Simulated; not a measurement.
**HOs (element-swapped structure): how the settings move a relaxation**

Question: which choices in the input matter for HOs (element-swapped structure)?

Computed with an electronic-structure code (reference: DFT PBE, plane waves, PAW, scalar-relativistic, no spin polarisation, unless a step's input says otherwise).

### Step 1. The structure to begin with

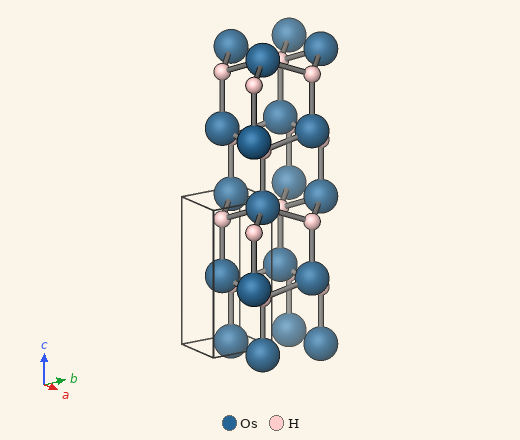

Start, viewed slightly off an axis; osmium blue, hydrogen pink. 2×2×2 cells are drawn. Atoms on the faces are drawn again on the opposite ones.

As a file:

```xyz
4
Lattice="3.1090 0.0000 0.0000 -1.5545 2.6925 0.0000 0.0000 0.0000 5.0975" Properties=species:S:1:pos:R:3 pbc="T T T"
Os    0.0000    1.7950    0.0000
Os    1.5545    0.8975    2.5488
H     0.0000    1.7950    1.9626
H     1.5545    0.8975    4.5113
```

### Step 2. The reference run

Input file input.yaml:

```yaml
crystal:
  lattice:
    - [3.109035, 0.0, 0.0]
    - [-1.554517, 2.692506, 0.0]
    - [0.0, 0.0, 5.097539]
  atoms:
    - { symbol: Os, position: [0.33333, 0.66667, 0.0] }
    - { symbol: Os, position: [0.66666, 0.33333, 0.5] }
    - { symbol: H, position: [0.33333, 0.66667, 0.385] }
    - { symbol: H, position: [0.66666, 0.33333, 0.885] }
  symmetry: { tolerance: 0.0003 }
kpoints:
  mp_grid: { grid: [7, 7, 4], shift: [0, 0, 0] }
magnetization:
  spin_polarized: false
scf:
  occupations: { method: fermi_dirac }
hamiltonian:
  pseudopotentials: { kind: paw }
  xc: pbe
basis:
  ecutwfc: 420
output:
  forces: true
  stress: true
  eigenvalues: true
relax:
  max_steps: 40
  cell: {}
```

On the command line:

```console
> dft run input.yaml --threads 1 --pin off --max-ram 2560MiB --backend cpu --events-out ev --progress --plain --runs-dir out
```

Standard output, shortened:

```text
Warning: the atoms were moved onto the symmetric positions of the space group found under crystal.symmetry.tolerance 3.0e-4 (fractional; no operation is sought that the atoms, as they stand in a round, miss by more than twice it, and no atom is moved by as much as it), and the run uses [...]
Warning: RAYON_NUM_THREADS=1 ignored (pool sized by the plan → 1); use --threads N
[...]
Pseudopotentials: kind: paw
Pseudopotential: Os, paw, valence charge 16, recommended cutoff 420 eV (normal), Os.paw
Pseudopotential: H, paw, valence charge 1, recommended cutoff 420 eV (normal), H.paw
Functional definition: PBE
[...]
Crystal: 4 atoms, lattice volume = 42.672 Å³
Basis set: ecut = 420 eV, 833 PW (Γ), exchange–correlation on 48×48×72 points (8 copies of the dense FFT grid, shifted against one another)
Bands: 21, of which v1, the nominal top of the filled ones, is band 17 counted from 1 (16 counted from 0)
Symmetry: 12 space group operations
Space group: P63mc (ITA 186), of the structure as read, at distance tolerance 1.0e-3 Å
k-points: 24 of 196 (time reversal used)
[...]
SCF iter   1: F=—  HF=-22797.448121 eV  |F-HF|=—  |Δ(HF+E_count)|=         —  Δρ=8.11e-3  dr2=1.54e-2  ethr=1.77e-3  ⟨swp⟩=4.3  Hψ=1868  notcnv=0
[...]
relax step   1: F+E_penalty+E_count = -22797.45163827 eV  Δ(F+E_penalty+E_count) = +0.000e0 eV  max|allowed force component| = 2.222e-1 eV/Å  Δτ_max = 0.0000 Å  P = -32.849 GPa  Ω = 42.672 Å³  (6 SCF iters, dr2 threshold 1.00e-7 eV, accepted)
[...]
SCF converged after 7 iterations
Free energy (F): -22798.352434 eV
[...]
E sigma→0 (E₀):  -22798.320837 eV
Entropy (-TS):   -0.063193 eV (-15.798 meV/atom)
Fermi energy:    21.197262 eV
[...]
--- Forces (eV/Å), atoms counted from 1 ---
  atom   1  Os    -0.00000000    -0.00000000     0.00000229
  atom   2  Os     0.00000000     0.00000000     0.00000229
  atom   3  H     -0.00000000    -0.00000000    -0.00000235
  atom   4  H      0.00000000     0.00000000    -0.00000235
[...]
--- Stress (GPa, compression-positive) ---
       -0.000054       0.000000       0.000000
        0.000000      -0.000054      -0.000000
        0.000000      -0.000000       0.000359
  P = ⅓ Tr σ = 0.0001 GPa (0.001 kbar)
--- Band table (eV; the first three rows and the last of 24) ---
[... band rows left out ...]
[...]
--- Relaxed structure (7 steps of the walk, 7 accepted, 2 SCFs on fresh bases) ---
  F+E_penalty+E_count = -22798.35243382 eV   max|allowed force component| = 2.319e-6 eV/Å   (the final SCF, on the basis selected at the relaxed cell)
  cell:  # Å, volume = 35.5306 Å³
    - [2.9071248666550145, -2.6992756267706163e-7, 1.713504509180168e-34]
    - [-1.4535621995633805, 2.5176441214604726, 3.347741220234848e-34]
    - [2.809442147299052e-34, 7.960086084013982e-34, 4.854501032487611]
  atoms:
    - { symbol: Os, position: [0.3333333333333332, 0.6666666666666665, 0.009659672362284261] }
    - { symbol: Os, position: [0.6666666666666667, 0.3333333333333333, 0.5096596723622843] }
    - { symbol: H, position: [0.3333333333333332, 0.6666666666666665, 0.37534032763771574] }
    - { symbol: H, position: [0.6666666666666667, 0.3333333333333333, 0.8753403276377156] }
```

Run time: 13 s. Hardware: 1 thread of Intel Xeon Platinum 8488C (Sapphire Rapids), shared host; peak memory 0.39 GiB.

### Step 3. Variant: symmetry.detect false, eigensolver.kind davidson, tolerance left out

Changes to input.yaml since step 2:

```diff
@@ -10,3 +10,3 @@
     - { symbol: H, position: [0.66666, 0.33333, 0.885] }
-  symmetry: { tolerance: 0.0003 }
+  symmetry: { detect: false }
 kpoints:
@@ -17,2 +17,3 @@
   occupations: { method: fermi_dirac }
+  eigensolver: { kind: davidson }
 hamiltonian:
```

On the command line:

```console
> dft run input.yaml --threads 1 --pin off --max-ram 2560MiB --backend cpu --events-out ev --progress --plain --runs-dir out
```

Standard output, shortened:

```text
Warning: RAYON_NUM_THREADS=1 ignored (pool sized by the plan → 1); use --threads N
the start keeps a symmetry that the run doesn't impose, so 4 atoms are moved at random by 1.00e-2 Å, to let the relaxation leave a saddle point. relax.escape_saddle: false keeps them in place
[...]
[... 4 set-up lines as earlier in the session ...]
[...]
Crystal: 4 atoms, lattice volume = 42.672 Å³
Basis set: ecut = 420 eV, 833 PW (Γ), exchange–correlation on 48×48×72 points (8 copies of the dense FFT grid, shifted against one another)
Bands: 21, of which v1, the nominal top of the filled ones, is band 17 counted from 1 (16 counted from 0)
Symmetry: 1 space group operations
k-points: 99 of 196 (time reversal used)
[...]
SCF iter   1: F=—  HF=-22797.446447 eV  |F-HF|=—  |Δ(HF+E_count)|=         —  Δρ=8.08e-3  dr2=1.52e-2  ethr=1.77e-3  ⟨swp⟩=5.5  Hψ=7840  notcnv=0
[...]
WARN: the relaxation ended near the 12 symmetry operations of its rattled start. A stable structure does so, and so can a saddle point along a move or strain that wasn't checked. `relax.random_displacement` or `relax.escape_saddle: true` tries the moves, and a distorted `crystal.lattice` a strain
[...]
  atom   4  H      0.00001510    -0.00007403     0.00000141
[...]
--- Stress (GPa, compression-positive) ---
       -0.000453      -0.000076       0.000615
       -0.000076      -0.000577      -0.001605
        0.000615      -0.001605      -0.000868
  P = ⅓ Tr σ = -0.0006 GPa (-0.006 kbar)
--- Band table (eV; the first three rows and the last of 99) ---
[... band rows left out ...]
[...]
--- Relaxed structure (6 steps of the walk, 6 accepted, 2 SCFs on fresh bases) ---
  F+E_penalty+E_count = -22798.35245460 eV   max|allowed force component| = 7.403e-5 eV/Å   (the final SCF, on the basis selected at the relaxed cell)
  cell:  # Å, volume = 35.5306 Å³
    - [2.9071223953634653, -7.872997424178719e-6, -0.0009246472906959415]
    - [-1.4535675483762744, 2.5176363978324665, 0.0025693055551820124]
    - [-0.0015160413522417402, 0.003989006232741612, 4.854536142371563]
  atoms:
    - { symbol: Os, position: [0.33388618043153556, 0.6676216723365823, 0.010311311386601919] }
    - { symbol: Os, position: [0.6672298938285389, 0.3342848204617222, 0.5103109711394226] }
    - { symbol: H, position: [0.33401429242384645, 0.6682946698732726, 0.3759883336778677] }
    - { symbol: H, position: [0.6673355414499317, 0.3349782208492693, 0.8759878174391015] }
```

Wall time 49 s (1 thread of Intel Xeon Platinum 8488C (Sapphire Rapids), shared host); peak memory 0.44 GiB.

The changed use of symmetry and solver doesn't alter the result here (within 0.5 meV/atom). Cost: 52 SCF cycles against 56, 49 s against 13 s.

### Step 4. Changed: mp_grid.grid [2, 2, 1]

Changes to input.yaml since step 2:

```diff
@@ -12,3 +12,3 @@
 kpoints:
-  mp_grid: { grid: [7, 7, 4], shift: [0, 0, 0] }
+  mp_grid: { grid: [2, 2, 1], shift: [0, 0, 0] }
 magnetization:
```

On the command line:

```console
> dft run input.yaml --threads 1 --pin off --max-ram 2560MiB --backend cpu --events-out ev --progress --plain --runs-dir out
```

Standard output, shortened:

```text
Warning: the atoms were moved onto the symmetric positions of the space group found under crystal.symmetry.tolerance 3.0e-4 (fractional; no operation is sought that the atoms, as they stand in a round, miss by more than twice it, and no atom is moved by as much as it), and the run uses [...]
Warning: RAYON_NUM_THREADS=1 ignored (pool sized by the plan → 1); use --threads N
[...]
[... 4 set-up lines as earlier in the session ...]
[...]
Crystal: 4 atoms, lattice volume = 42.672 Å³
Basis set: ecut = 420 eV, 833 PW (Γ), exchange–correlation on 48×48×72 points (8 copies of the dense FFT grid, shifted against one another)
Bands: 21, of which v1, the nominal top of the filled ones, is band 17 counted from 1 (16 counted from 0)
[... 2 set-up lines as earlier in the session ...]
k-points: 2 of 4
[...]
  atom   3  H     -0.00000000     0.00000000     0.00320232
  atom   4  H      0.00000000    -0.00000000     0.00320232
[...]
--- Stress (GPa, compression-positive) ---
        0.021105      -0.000000      -0.000000
       -0.000000       0.021105      -0.000000
       -0.000000      -0.000000       0.019980
  P = ⅓ Tr σ = 0.0207 GPa (0.207 kbar)
--- Band table (eV) ---
[... band rows left out ...]
[...]
--- Relaxed structure (9 steps of the walk, 9 accepted, 2 SCFs on fresh bases) ---
  F+E_penalty+E_count = -22796.28668027 eV   max|allowed force component| = 3.202e-3 eV/Å   (the final SCF, on the basis selected at the relaxed cell)
  cell:  # Å, volume = 38.2253 Å³
    - [2.809063563743372, -2.6082253633388304e-7, -4.340878892491862e-33]
    - [-1.4045315559927436, 2.4327205374582763, -9.952970624616446e-34]
    - [-7.117253439824265e-33, -5.9934765809046453e-33, 5.59367240165896]
  atoms:
    - { symbol: Os, position: [0.3333333333333333, 0.6666666666666667, 0.04360009997177687] }
    - { symbol: Os, position: [0.6666666666666669, 0.33333333333333337, 0.543600099971777] }
    - { symbol: H, position: [0.3333333333333333, 0.6666666666666667, 0.3413999000282232] }
    - { symbol: H, position: [0.6666666666666669, 0.33333333333333337, 0.8413999000282231] }
```

Run time: 3.7 s. Hardware: 1 thread of Intel Xeon Platinum 8488C (Sapphire Rapids), shared host; peak memory 0.33 GiB.

Changing the k-point mesh moves the energy by +516.4 meV/atom, and the final volume goes from 35.53 to 38.23 Å³. Sampling errors of the energy have no fixed sign. Cost: 68 SCF cycles against 56, 3.7 s against 13 s. These settings are too coarse to quote as the system's properties.

### Step 5. Variant: n_extra_bands 8

Changes to input.yaml since step 2:

```diff
@@ -17,2 +17,3 @@
   occupations: { method: fermi_dirac }
+  n_extra_bands: 8
 hamiltonian:
```

On the command line:

```console
> dft run input.yaml --threads 1 --pin off --max-ram 2560MiB --backend cpu --events-out ev --progress --plain --runs-dir out
```

Standard output, shortened:

```text
Warning: the atoms were moved onto the symmetric positions of the space group found under crystal.symmetry.tolerance 3.0e-4 (fractional; no operation is sought that the atoms, as they stand in a round, miss by more than twice it, and no atom is moved by as much as it), and the run uses [...]
Warning: RAYON_NUM_THREADS=1 ignored (pool sized by the plan → 1); use --threads N
scf.n_extra_bands = 8 over 17 filled bands (N_el = 34.0): the run solves 25 bands
[...]
[... 4 set-up lines as earlier in the session ...]
[...]
Crystal: 4 atoms, lattice volume = 42.672 Å³
Basis set: ecut = 420 eV, 833 PW (Γ), exchange–correlation on 48×48×72 points (8 copies of the dense FFT grid, shifted against one another)
Bands: 25, of which v1, the nominal top of the filled ones, is band 17 counted from 1 (16 counted from 0)
[... 1 set-up line as earlier in the session ...]
[...]
  atom   4  H      0.00000000    -0.00000000    -0.00000249
[...]
--- Stress (GPa, compression-positive) ---
       -0.000053       0.000000      -0.000000
        0.000000      -0.000053       0.000000
       -0.000000       0.000000       0.000355
  P = ⅓ Tr σ = 0.0001 GPa (0.001 kbar)
--- Band table (eV; the first three rows and the last of 24) ---
[... band rows left out ...]
[...]
--- Relaxed structure (7 steps of the walk, 7 accepted, 2 SCFs on fresh bases) ---
  F+E_penalty+E_count = -22798.35243382 eV   max|allowed force component| = 2.439e-6 eV/Å   (the final SCF, on the basis selected at the relaxed cell)
  cell:  # Å, volume = 35.5306 Å³
    - [2.907124844419745, -2.69927560614797e-7, -1.3708038154993606e-32]
    - [-1.4535621884457477, 2.517644102204163, -7.367062429473573e-33]
    - [-2.2475537178392417e-32, -2.6923820578282585e-32, 4.854501102192423]
  atoms:
    - { symbol: Os, position: [0.3333333333333333, 0.6666666666666667, 0.009659673532108464] }
    - { symbol: Os, position: [0.6666666666666667, 0.33333333333333337, 0.5096596735321084] }
    - { symbol: H, position: [0.3333333333333333, 0.6666666666666667, 0.37534032646789145] }
    - { symbol: H, position: [0.6666666666666667, 0.33333333333333337, 0.8753403264678911] }
```

Wall time 14 s (1 thread of Intel Xeon Platinum 8488C (Sapphire Rapids), shared host); peak memory 0.38 GiB.

Same state: the changed band count leaves the energy within 0.5 meV/atom. Cost: 55 SCF cycles against 56.

### Step 6. Changed: pseudopotentials.kind nc, pseudopotentials.accuracy standard, ecutrho_ratio 6

Changes to input.yaml since step 2:

```diff
@@ -18,3 +18,3 @@
 hamiltonian:
-  pseudopotentials: { kind: paw }
+  pseudopotentials: { kind: nc, accuracy: standard }
   xc: pbe
@@ -22,2 +22,3 @@
   ecutwfc: 420
+  ecutrho_ratio: 6
 output:
```

On the command line:

```console
> dft run input.yaml --threads 1 --pin off --max-ram 2560MiB --backend cpu --events-out ev --progress --plain --runs-dir out
```

Standard output, shortened:

```text
Warning: the atoms were moved onto the symmetric positions of the space group found under crystal.symmetry.tolerance 3.0e-4 (fractional; no operation is sought that the atoms, as they stand in a round, miss by more than twice it, and no atom is moved by as much as it), and the run uses [...]
Warning: basis.ecutwfc = 420 eV is below the records' recommended 1006.821291 eV, and the density's cutoff is lower with it unless basis.ecutrho_ratio is high enough to keep the records' density cutoff: compare with a run at a higher cutoff
Warning: basis.ecutrho_ratio = 6 (ecutrho = 2520 eV) is below the records' recommended 4027.285164 eV
Warning: RAYON_NUM_THREADS=1 ignored (pool sized by the plan → 1); use --threads N
[...]
Pseudopotentials: kind: nc
Pseudopotential: Os, nc, valence charge 16, recommended cutoff 1006.821291 eV (normal), Os.nc.paw (PseudoDojo's, or run here from an input of PseudoDojo's; its table is named by hamiltonian.pseudopotentials.accuracy)
Pseudopotential: H, nc, valence charge 1, recommended cutoff 979.609905 eV (normal), H.nc.paw (PseudoDojo's, or run here from an input of PseudoDojo's; its table is named by hamiltonian.pseudopotentials.accuracy)
[... 1 set-up line as earlier in the session ...]
[...]
--- Forces (eV/Å), atoms counted from 1 ---
  atom   1  Os     0.00000000     0.00000000    -0.00004229
  atom   2  Os     0.00000000    -0.00000000    -0.00004229
  atom   3  H      0.00000000    -0.00000000     0.00004128
  atom   4  H     -0.00000000     0.00000000     0.00004128
[...]
--- Stress (GPa, compression-positive) ---
       -0.016800       0.000000      -0.000000
        0.000000      -0.016800       0.000000
        0.000000       0.000000       0.015901
  P = ⅓ Tr σ = -0.0059 GPa (-0.059 kbar)
--- Band table (eV; the first three rows and the last of 24) ---
[... band rows left out ...]
[...]
--- Relaxed structure (17 steps of the walk, 17 accepted, 9 SCFs on fresh bases) ---
  F+E_penalty+E_count = -5525.57769290 eV   max|allowed force component| = 4.178e-5 eV/Å   (the final SCF, on the basis selected at the relaxed cell)
  cell:  # Å, volume = 35.7287 Å³
    - [2.9155932699292895, -2.7071385688536397e-7, -1.3650921580205785e-32]
    - [-1.4577964005195674, 2.524977974218633, -4.996586278786755e-33]
    - [-2.2381889106815784e-32, -2.2381889106815786e-32, 4.853251309781832]
  atoms:
    - { symbol: Os, position: [0.33333333333333326, 0.6666666666666666, 0.009092184383351978] }
    - { symbol: Os, position: [0.6666666666666667, 0.33333333333333326, 0.5090921843833518] }
    - { symbol: H, position: [0.33333333333333326, 0.6666666666666666, 0.375907815616648] }
    - { symbol: H, position: [0.6666666666666667, 0.33333333333333326, 0.8759078156166477] }
```

Wall time 47 s (1 thread of Intel Xeon Platinum 8488C (Sapphire Rapids), shared host); peak memory 0.36 GiB.

Total energies don't compare across a change of potentials; the final volume goes from 35.53 to 35.73 Å³. The numerical grids changed too. The cutoff is far under what these potentials recommend, so these values carry a basis error that can be large. Cost: 111 SCF cycles against 56, 47 s against 13 s.

### Step 7. Side by side

```tsv
run	ending	energy change	pressure (GPa)	gap (eV)	force (eV/Å)	cycles	time
reference	converged	0	0.0	0.00	0.00	56	13 s
1: symmetry.detect false, eigensolver.kind davidson, tolerance left out	converged	0.0 meV/atom	0.0	0.00	0.00	52	49 s
2: mp_grid.grid [2, 2, 1]	converged	+516.4 meV/atom	0.0	0.00	0.00	68	3.7 s
3: n_extra_bands 8	converged	0.0 meV/atom	0.0	0.00	0.00	55	14 s
4: pseudopotentials.kind nc, pseudopotentials.accuracy standard, ecutrho_ratio 6	converged	not comparable	0.0	0.00	0.00	111	47 s
```

**Reading.** Of the converged runs whose energies compare with the reference's, «mp_grid.grid [2, 2, 1]» moves the energy most (+516.4 meV/atom). Run 4 ran under the cutoff that the potentials recommend, as the log warns, so basis error is mixed into its values, and swamps them where the cutoff is far short. Of the variants the dearest is «symmetry.detect false, eigensolver.kind davidson, tolerance left out» (49 s), the cheapest «mp_grid.grid [2, 2, 1]» (3.7 s), on a shared host. The reference has no spin polarisation; with Os present, a magnetic state may lie lower.

Caveats on the reference run: its mesh is coarse for a cell with so small a gap or none.
